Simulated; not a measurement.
# YbC2 (I4/mmm): phonons and vibrational spectra

Wanted: phonon frequencies of YbC2 (I4/mmm) and what follows from them.

Main program and level: unnamed code; DFT PBEsol, scalar-relativistic, plane waves, PAW.

## Step 1: The structure

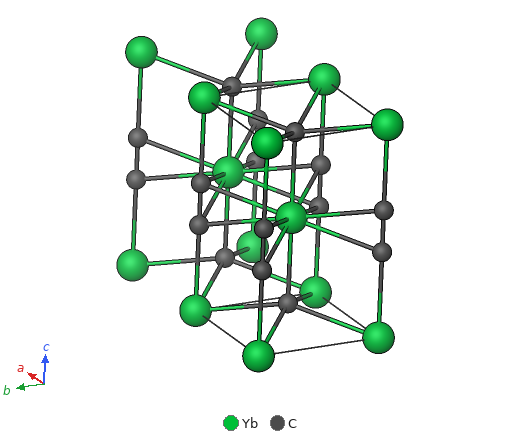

The starting structure, seen from a free direction (ytterbium green, carbon dark grey). 2×1×1 cells are drawn. This picture shows the conventional cell, with its axes. Some periodic images of atoms are drawn too.

As a file:

```cif
data_structure
_symmetry_space_group_name_H-M 'I4/mmm'
_symmetry_Int_Tables_number 139
_cell_length_a 3.8158
_cell_length_b 3.8158
_cell_length_c 6.4276
_cell_angle_alpha 90.000
_cell_angle_beta 90.000
_cell_angle_gamma 90.000
_cell_volume 93.59
loop_
_atom_site_label
_atom_site_type_symbol
_atom_site_symmetry_multiplicity
_atom_site_Wyckoff_symbol
_atom_site_fract_x
_atom_site_fract_y
_atom_site_fract_z
_atom_site_occupancy
Yb1 Yb 2 a 0.00000 0.00000 0.00000 1
C1 C 4 e 0.50000 0.50000 0.09808 1
```

## Step 2: Coarse relaxation

A rough relaxation comes first, because large forces or stress need no tight tolerances yet.

File input.yaml:

```yaml
crystal:
  lattice:
    - [-1.907923, 1.907923, 3.21379]
    - [1.907923, -1.907923, 3.21379]
    - [1.907923, 1.907923, -3.21379]
  atoms:
    - { symbol: Yb, position: [0.0, 0.0, 0.0] }
    - { symbol: C, position: [0.598083, 0.598083, 0.0] }
    - { symbol: C, position: [0.401917, 0.401917, 0.0] }
kpoints:
  mp_grid: { grid: [8, 8, 8] }
hamiltonian:
  xc: pbesol
scf:
  occupations: { method: gaussian, width: 0.1 }
output:
  forces: true
  stress: true
  eigenvalues: true
relax:
  adjacent_minimum: "off"
  f_tol: 0.05
  max_steps: 80
  cell: { stress_tol: 0.5 }
```

Command:

```console
dft run input.yaml --threads 8 --pin off --max-ram 14336MiB --backend cpu --events-out ev --progress --plain --runs-dir out
```

Numbers of over 12 decimals in the logs are rounded to 6 here.

What it wrote:

```text
The last accepted step is kept in <dir> (removed where the run ends without a failure and the disk answers)
Engine: dft, x86_64-unknown-linux-gnu
Pseudopotentials: kind: paw
Pseudopotential: Yb, paw, valence charge 24, recommended cutoff 420 eV (normal), Yb.paw
Pseudopotential: C, paw, valence charge 4, recommended cutoff 420 eV (normal), C.paw
Functional definition: PBEsol
  exchange = pbesol_x
[...]
F+E_penalty+E_count = -14170.16240697 eV   max|allowed force component| = 2.259e-2 eV/Å   (the final SCF, on the basis selected at the relaxed cell)
  cell:  # Å, volume = 40.1499 Å³
    - [-1.810862, 1.810862, 3.060935]
    - [1.810862, -1.810862, 3.060935]
    - [1.810862, 1.810862, -3.060935]
  atoms:
    - { symbol: Yb, position: [4.498124944838776e-19, 4.498124944838771e-19, 0] }
    - { symbol: C, position: [0.604763, 0.604763, 0] }
    - { symbol: C, position: [0.395237, 0.395237, 0] }
[key lines of the parts left out:]
SCF converged after 7 iterations
Free energy (F): -14170.162407 eV
Fermi energy:    12.305210 eV
P = ⅓ Tr σ = -0.2730 GPa (-2.730 kbar)
```

Wall time 3.2 s (8 threads of Intel Xeon Platinum 8375C at 2.90GHz (Ice Lake), shared host); peak memory 0.51 GiB.

Step by step:

```csv
step,energy less that of the first step (eV),largest force component (eV/Å),pressure (GPa),volume (Å³)
1,0.0000,1.6343,-7.19,46.79
2,-0.2400,0.6459,-0.77,41.30
3,-0.2558,0.2117,0.95,39.74
4,-0.2567,0.0174,-0.04,40.15
5*,-0.2514,0.0226,-0.27,40.15
```

Relaxation steps marked * repeat the geometry before them on a plane-wave basis chosen anew for their cell, so energy and pressure can jump there.

Forces are held to the 16 operations that the run works with; a distortion that breaks them can't arise in this run.

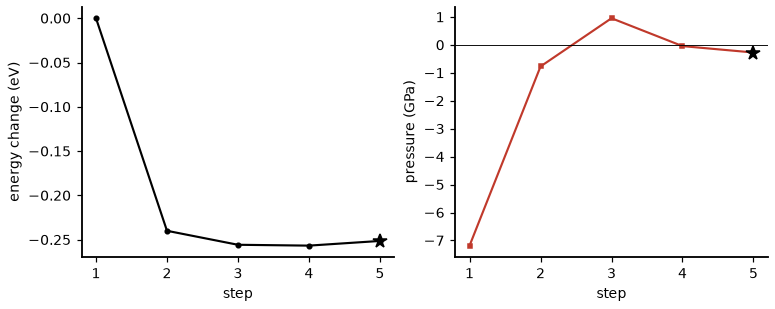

Energy and pressure along the relaxation. Stars mark steps on a basis chosen anew.

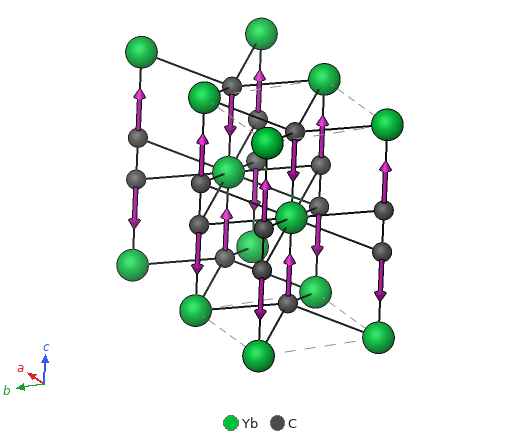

Displacements in the relaxation, exaggerated, measured against the changing cell; the longest in the cell stands for 0.04 Å. 2×1×1 conventional cells are drawn. Some periodic images of atoms are drawn too.

```csv
"conventional cell, symmetrised",before,after,change
a (Å),3.816,3.622,-5.1 %
b (Å),3.816,3.622,-5.1 %
c (Å),6.428,6.122,-4.8 %
volume (Å³/atom),15.60,13.38,-14.2 %
```

The atoms that moved most (Å, as changes of fractional coordinates times the final cell):

```csv
atom,dx,dy,dz,length
C2,0.000,0.000,0.041,0.041
C3,0.000,0.000,-0.041,0.041
```

The relaxed structure:

```xyz
3
Lattice="-1.8109 1.8109 3.0609 1.8109 -1.8109 3.0609 1.8109 1.8109 -3.0609" Properties=species:S:1:pos:R:3 pbc="T T T"
Yb    0.0000    0.0000    0.0000
C     0.0000    0.0000    3.7023
C     0.0000    0.0000    2.4196
```

Numbers from this step:

* pressure: -0.2730 GPa
* volume per atom: 13.38 Å³
* gap on the k-mesh: 0 eV

In this step the volume went from 15.60 to 13.38 Å³/atom.

## Step 3: Relaxation

The cell and atoms are relaxed, since residual forces and stress would shift the frequencies.

File input.yaml:

```yaml
crystal:
  lattice:
    - [-1.8108616127, 1.8108616127, 3.0609347571]
    - [1.8108616127, -1.8108616127, 3.0609347571]
    - [1.8108616127, 1.8108616127, -3.0609347571]
  atoms:
    - { symbol: Yb, position: [0.0, 0.0, 0.0] }
    - { symbol: C, position: [0.6047633537, 0.6047633537, 0.0] }
    - { symbol: C, position: [0.3952366463, 0.3952366463, 0.0] }
kpoints:
  mp_grid: { grid: [16, 16, 16] }
hamiltonian:
  xc: pbesol
scf:
  occupations: { method: gaussian, width: 0.1 }
output:
  forces: true
  stress: true
  eigenvalues: true
  write_density: true
  write_potential: true
  elf: true
  volumetric_format: npy
relax:
  adjacent_minimum: "off"
  f_tol: 0.005
  max_steps: 80
  cell: { stress_tol: 0.05 }
```

What it wrote:

```text
[...]
Crystal: 3 atoms, lattice volume = 40.150 Å³
Basis set: ecut = 420 eV, 767 PW (Γ), exchange–correlation on 54×54×54 points (8 copies of the dense FFT grid, shifted against one another)
Bands: 20, of which v1, the nominal top of the filled ones, is band 16 counted from 1 (15 counted from 0)
Symmetry: 16 space group operations
[...]
k-points: 349 of 4096
[...]
SCF iter   1: F=—  HF=-14170.172438 eV  |F-HF|=—  |Δ(HF+E_count)|=         —  Δρ=9.30e-3  dr2=4.27e-2  ethr=1.77e-3  ⟨swp⟩=5.3  Hψ=32609  notcnv=0
[...]
SCF iter   8: F=-14170.162456 eV  HF=-14170.162456 eV  |F-HF|=3.09e-8  |Δ(HF+E_count)|=   4.59e-9  Δρ=1.04e-5  dr2=4.42e-8  ethr=3.13e-10  ⟨swp⟩=8.4  Hψ=59151  notcnv=0
SCF 1 converged in 8 iterations: F = -14170.162456 eV  dr2 = 4.42e-8
[...]
relax step   1: F+E_penalty+E_count = -14170.16245620 eV  Δ(F+E_penalty+E_count) = +0.000e0 eV  max|allowed force component| = 2.350e-2 eV/Å  Δτ_max = 0.0000 Å  P = -0.279 GPa  Ω = 40.150 Å³  (8 SCF iters, dr2 threshold 1.00e-7 eV, accepted)
Crystal: 3 atoms, lattice volume = 39.938 Å³
[...]
SCF iter   7: F=-14170.162940 eV  HF=-14170.162940 eV  |F-HF|=4.27e-8  |Δ(HF+E_count)|=   1.67e-7  Δρ=7.30e-6  dr2=1.71e-8  ethr=4.40e-10  ⟨swp⟩=10.7  Hψ=64240  notcnv=0
SCF 2 converged in 7 iterations: F = -14170.162940 eV  dr2 = 1.71e-8
  Residual-converged pass: ⟨swp⟩=1.1  Hψ=8396  notcnv=0  max |occ|·‖R‖ = 7.0e-9 eV (tolerance 1.0e-8 eV)  dr2=1.71e-8  dr2_onsite=7.09e-8  max |Δocc| = 9.7e-11
relax step   2: F+E_penalty+E_count = -14170.16293968 eV  Δ(F+E_penalty+E_count) = -4.835e-4 eV  max|allowed force component| = 1.030e-2 eV/Å  Δτ_max = 0.0008 Å  P = +0.142 GPa  Ω = 39.938 Å³  energy of the carried Pulay correction = +3.525e-4 eV  (7 SCF iters, dr2 threshold 2.45e-7 eV, accepted)
Crystal: 3 atoms, lattice volume = 39.998 Å³
[...]
SCF iter   6: F=-14170.162864 eV  HF=-14170.162864 eV  |F-HF|=4.32e-8  |Δ(HF+E_count)|=   6.75e-8  Δρ=4.88e-6  dr2=1.19e-8  ethr=2.09e-10  ⟨swp⟩=10.4  Hψ=57858  notcnv=0
SCF 3 converged in 6 iterations: F = -14170.162864 eV  dr2 = 1.19e-8
relax step   3: F+E_penalty+E_count = -14170.16286362 eV  Δ(F+E_penalty+E_count) = +7.605e-5 eV  max|allowed force component| = 3.343e-3 eV/Å  Δτ_max = 0.0001 Å  P = +0.005 GPa  Ω = 39.998 Å³  energy of the carried Pulay correction = +2.523e-4 eV  (6 SCF iters, dr2 threshold 6.67e-8 eV, accepted)
[...]
SCF iter   7: F=-14170.162617 eV  HF=-14170.162617 eV  |F-HF|=0.00e0  |Δ(HF+E_count)|=  3.64e-12  Δρ=6.54e-8  dr2=2.25e-12  ethr=1.00e-12  ⟨swp⟩=6.9  Hψ=39057  notcnv=0
SCF 4 converged in 7 iterations: F = -14170.162617 eV  dr2 = 2.25e-12
relax step   4: F+E_penalty+E_count = -14170.16261683 eV  Δ(F+E_penalty+E_count) = +2.468e-4 eV  max|allowed force component| = 3.438e-3 eV/Å  Δτ_max = 0.0000 Å  P = -0.005 GPa  Ω = 39.998 Å³  stress off target by 6.36e-3 GPa  SCF on the basis re-selected at this cell (its energy is not comparable with the rows above)  (7 SCF iters)
[...]
SCF converged after 7 iterations
Free energy (F): -14170.162617 eV
[...]
Internal energy: -14170.147335 eV  (E = F + TS)
E sigma→0 (E₀):  -14170.154976 eV
Entropy (-TS):   -0.015282 eV (-5.094 meV/atom)
Fermi energy:    12.361859 eV
[...]
--- Forces (eV/Å), atoms counted from 1 ---
  atom   1  Yb     0.00000000     0.00000000     0.00000000
  atom   2  C      0.00000000     0.00000000     0.00343834
  atom   3  C     -0.00000000     0.00000000    -0.00343834
  max |Σ_I F_I| component: 2.22e-16 eV/Å
--- Stress (GPa, compression-positive) ---
       -0.004217       0.000000       0.000000
        0.000000      -0.004217      -0.000000
        0.000000       0.000000      -0.006362
  P = ⅓ Tr σ = -0.0049 GPa (-0.049 kbar)
--- Band table (eV; the first three rows and the last of 349) ---
  k-point 0: bands = [... 12 lower, 12.1171, 12.3383, 12.4348, 12.4348, 13.0897, 13.0897, 14.5719, 16.3762]
  k-point 1: bands = [... 12 lower, 12.1151, 12.2805, 12.3719, 12.3907, 12.9681, 13.3911, 14.8217, 16.6137]
  k-point 2: bands = [... 12 lower, 12.1091, 12.2309, 12.2707, 12.3104, 12.6715, 14.1059, 15.4847, 16.9994]
  k-point 348: bands = [... 12 lower, 12.0507, 12.0934, 12.3353, 12.3353, 13.0341, 16.8217, 17.7037, 17.7037]
--- Relaxed structure (3 steps of the walk, 3 accepted, 1 SCFs on fresh bases) ---
[...]
cell:  # Å, volume = 39.9980 Å³
    - [-1.808176, 1.808176, 3.058419]
    - [1.808176, -1.808176, 3.058419]
    - [1.808176, 1.808176, -3.058419]
  atoms:
    - { symbol: Yb, position: [0, 0, 0] }
    - { symbol: C, position: [0.604875, 0.604875, 0] }
    - { symbol: C, position: [0.395125, 0.395125, 0] }
```

It took 8.4 s on 8 threads; peak memory 0.67 GiB; 59 s of CPU time.

Step by step:

```csv
step,energy less that of the first step (eV),largest force component (eV/Å),pressure (GPa),volume (Å³)
1,0.0000,0.0235,-0.28,40.15
2,-0.0005,0.0103,0.14,39.94
3,-0.0004,0.0033,0.00,40.00
4*,-0.0002,0.0034,0.00,40.00
```

Relaxation steps marked * repeat the geometry before them on a plane-wave basis chosen anew for their cell, so energy and pressure can jump there.

The run keeps the 16 symmetry operations that it works with, so distortions that break them were not tested.

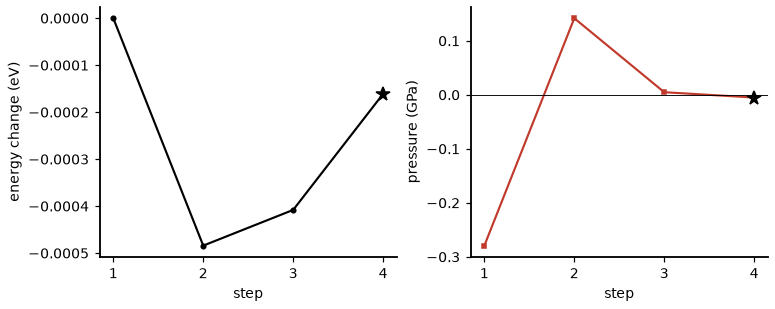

Energy and pressure along the relaxation. Stars mark steps on a basis chosen anew.

```csv
"conventional cell, symmetrised",before,after,change
a (Å),3.622,3.616,-0.1 %
b (Å),3.622,3.616,-0.1 %
c (Å),6.122,6.117,-0.1 %
volume (Å³/atom),13.38,13.33,-0.4 %
```

Final coordinates:

```cif
data_structure
_symmetry_space_group_name_H-M 'P 1'
_symmetry_Int_Tables_number 1
_cell_length_a 3.9866
_cell_length_b 3.9866
_cell_length_c 3.9866
_cell_angle_alpha 126.055
_cell_angle_beta 126.055
_cell_angle_gamma 79.798
_cell_volume 40.00
loop_
_atom_site_label
_atom_site_type_symbol
_atom_site_fract_x
_atom_site_fract_y
_atom_site_fract_z
_atom_site_occupancy
Yb1 Yb 0.00000 0.00000 0.00000 1
C2 C 0.60487 0.60487 0.00000 1
C3 C 0.39513 0.39513 0.00000 1
```

Numbers from this step:

| Property | Result |
| --- | --- |
| pressure | -0.004932 GPa |
| volume per atom | 13.33 Å³ |

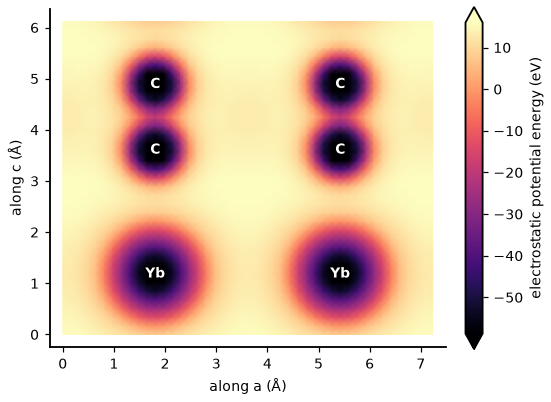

Electrostatic potential energy in the ac plane of the conventional cell at fractional y = 0.000, with atoms of Yb and C within 0.2 Å of it. With pseudopotentials it is smooth inside the atoms' cores, unlike the true potential. The map starts off the cell's origin, so that atoms lie inside it.

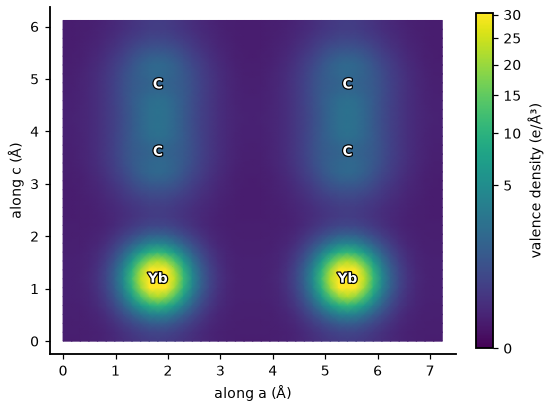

Valence density in the ac plane of the conventional cell at fractional y = 0.000, with atoms of Yb and C within 0.2 Å of it. It is the smooth field of the valence electrons, not physical close to the nuclei. The map starts off the cell's origin, so that atoms lie inside it. The colour scale is stretched toward low values.

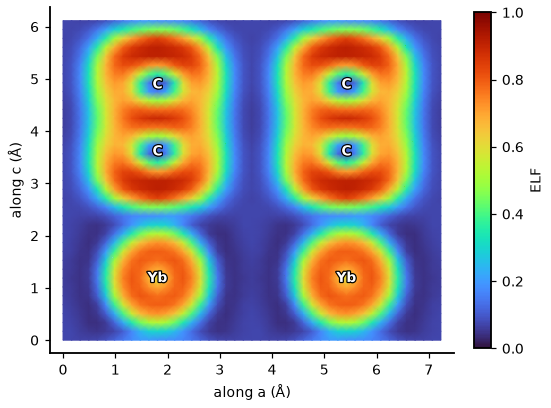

ELF in the ac plane of the conventional cell at fractional y = 0.000, with atoms of Yb and C within 0.2 Å of it. It is the smooth field of the valence electrons, not physical close to the nuclei. The map starts off the cell's origin, so that atoms lie inside it.

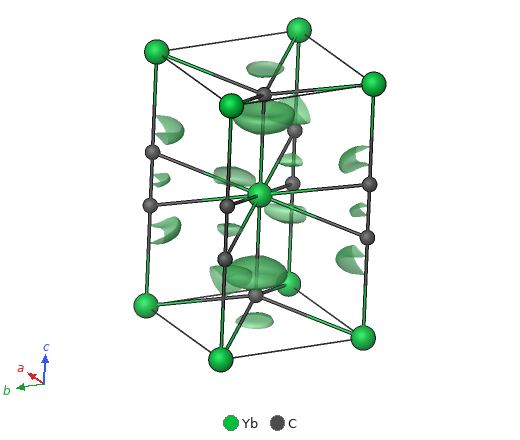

Surface of ELF = 0.83.

In this step the volume went from 13.38 to 13.33 Å³/atom.

## Step 4: Tight relaxation

Phonons need a cell at rest on their own settings, so the relaxation is repeated with tight tolerances on forces and stress on the k mesh and occupations of the first response run.

File input.yaml:

```yaml
crystal:
  lattice:
    - [-1.8081763664, 1.8081763664, 3.0584187337]
    - [1.8081763664, -1.8081763664, 3.0584187337]
    - [1.8081763664, 1.8081763664, -3.0584187337]
  atoms:
    - { symbol: Yb, position: [0.0, 0.0, 0.0] }
    - { symbol: C, position: [0.6048745547, 0.6048745547, 0.0] }
    - { symbol: C, position: [0.3951254453, 0.3951254453, 0.0] }
kpoints:
  mp_grid: { grid: [16, 16, 16] }
hamiltonian:
  xc: pbesol
scf:
  occupations: { method: methfessel_paxton, width: 0.2 }
output:
  forces: true
  stress: true
  eigenvalues: true
relax:
  adjacent_minimum: "off"
  f_tol: 0.001
  max_steps: 60
  cell: { stress_tol: 0.01 }
```

What it wrote:

```text
[...]
Crystal: 3 atoms, lattice volume = 39.998 Å³
Basis set: ecut = 420 eV, 767 PW (Γ), exchange–correlation on 54×54×54 points (8 copies of the dense FFT grid, shifted against one another)
Bands: 20, of which v1, the nominal top of the filled ones, is band 16 counted from 1 (15 counted from 0)
Symmetry: 16 space group operations
[...]
k-points: 349 of 4096
[...]
--- Relaxed structure (5 steps of the walk, 5 accepted, 2 SCFs on fresh bases) ---
[...]
cell:  # Å, volume = 39.7571 Å³
    - [-1.804117, 1.804117, 3.053697]
    - [1.804117, -1.804117, 3.053697]
    - [1.804117, 1.804117, -3.053697]
  atoms:
    - { symbol: Yb, position: [0, 0, 0] }
    - { symbol: C, position: [0.605090, 0.605090, 0] }
    - { symbol: C, position: [0.394910, 0.394910, 0] }
[key lines of the parts left out:]
SCF converged after 7 iterations
Free energy (F): -14170.114513 eV
Fermi energy:    12.413016 eV
P = ⅓ Tr σ = -0.0003 GPa (-0.003 kbar)
```

It took 14 s on 8 threads; peak memory 0.65 GiB; 98 s of CPU time.

The steps of the relaxation:

```csv
step,energy less that of the first step (eV),largest force component (eV/Å),pressure (GPa),volume (Å³)
1,0.0000,0.0445,-0.43,40.00
2,-0.0009,0.0180,0.22,39.68
3,-0.0008,0.0054,0.01,39.76
4,-0.0008,0.0006,0.00,39.76
5*,-0.0004,0.0008,-0.01,39.76
6,-0.0004,0.0002,0.00,39.76
7*,-0.0004,0.0002,0.00,39.76
```

Relaxation steps marked * repeat the geometry before them on a plane-wave basis chosen anew for their cell, so energy and pressure can jump there.

The run keeps the 16 symmetry operations that it works with, so distortions that break them were not tested.

```csv
"conventional cell, symmetrised",before,after,change
a (Å),3.616,3.608,-0.2 %
b (Å),3.616,3.608,-0.2 %
c (Å),6.117,6.107,-0.2 %
volume (Å³/atom),13.33,13.25,-0.6 %
```

The relaxed structure:

```xyz
3
Lattice="-1.8041 1.8041 3.0537 1.8041 -1.8041 3.0537 1.8041 1.8041 -3.0537" Properties=species:S:1:pos:R:3 pbc="T T T"
Yb    0.0000    0.0000    0.0000
C     0.0000    0.0000    3.6955
C     0.0000    0.0000    2.4119
```

Numbers from this step:

```
pressure        : -2.83e-4 GPa
volume per atom : 13.25 Å³
```

The largest force component left is 0.22 meV/Å and the pressure is 0.000 GPa, within the tolerances set. The cell now holds 13.25 Å³/atom.

(Continued in part 2 of 2.)

[Logs are printed without paths, hosts, clocks, repeated set-up lines and the standing remarks that a program may print on its own settings, such as how far it seeks lower states.]

[Hosts, paths, dates, database ids (printed as entryN), source tags and the programs' standing remarks are cut or masked in the printed files.]
